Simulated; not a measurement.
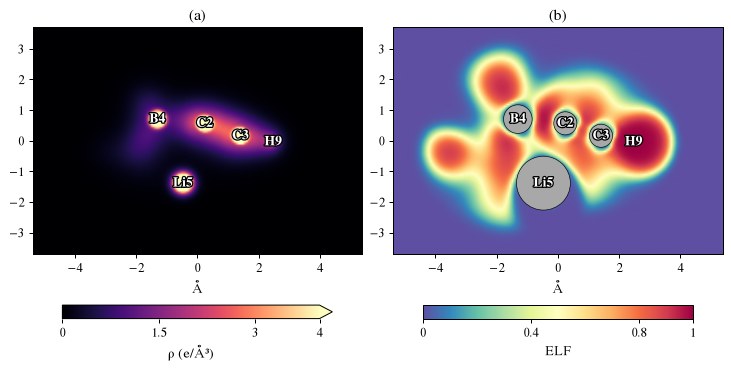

C3H4BLi. (a) electron density; (b) ELF on the plane of atoms C3, Li5 and B4. Grey discs cover the atomic cores in the ELF map.

Geometry: r2SCAN-D4/def2-SVP.

These are results of an electronic-structure code, isolated molecule in a Gaussian basis; Kohn-Sham density functional theory, functional PBE0, not measurements.

Input

```
basis:
  gaussian: {orbitals: def2-TZVPD}
crystal:
  periodic: [false, false, false]
  atoms:
    - {symbol: C, position_ang: [0.095245, -0.188637, -1.638292]}
    - {symbol: C, position_ang: [0.317996, -0.029368, 0.926389]}
    - {symbol: C, position_ang: [-0.429726, 0.007829, 1.907309]}
    - {symbol: B, position_ang: [0.973720, -0.279515, -0.461794]}
    - {symbol: Li, position_ang: [-1.117306, -1.060971, -0.169086]}
    - {symbol: H, position_ang: [0.422058, -0.444504, -2.652129]}
    - {symbol: H, position_ang: [-0.877829, 0.344420, -1.634243]}
    - {symbol: H, position_ang: [2.106771, -0.711040, -0.489084]}
    - {symbol: H, position_ang: [-0.963488, 0.121160, 2.835896]}
hamiltonian: {xc: pbe0}
output: {forces: true, orbitals: {seedname: orbitals}}
```

Command:

```sh
dft run input.yaml --threads 2 --pin off --max-ram 4350MiB --events-out events.jsonl --progress --plain --runs-dir runs
```

Q: Interpret the plot.

A:
- The section cuts through C, B, Li and H sites.
- C–C (1.23 Å): ρ is about 2.7 e/Å³ halfway; the ELF peaks at about 0.85 between the atoms: a multiple bond.
- C–Li (2.08 Å): ρ is about 0.29 e/Å³ halfway; the ELF peaks at about 0.65 in the valence shell of C, 0.8 Å from its nucleus, and is about 0.50 at the midpoint.
- Li–B (2.25 Å): the density is about 0.28 e/Å³ at the midpoint; the ELF peaks at about 0.50 in the valence shell of B, 0.8 Å from its nucleus, and is about 0.40 at the midpoint.
- C–H (1.08 Å): ρ is about 2.1 e/Å³ halfway; the ELF climbs to about 1 towards the hydrogen, as it does in any bond to H; an ordinary covalent bond to hydrogen.
- C–B (1.56 Å): the density is about 1.4 e/Å³ at the midpoint; the ELF peaks at about 0.95 between the atoms: a shared electron pair.

Cost: the run behind this (9 atoms in its input) took 15 s of wall time on 2 threads of AMD EPYC (Zen 3). The host was shared, so the time is rough. The program was a development build.
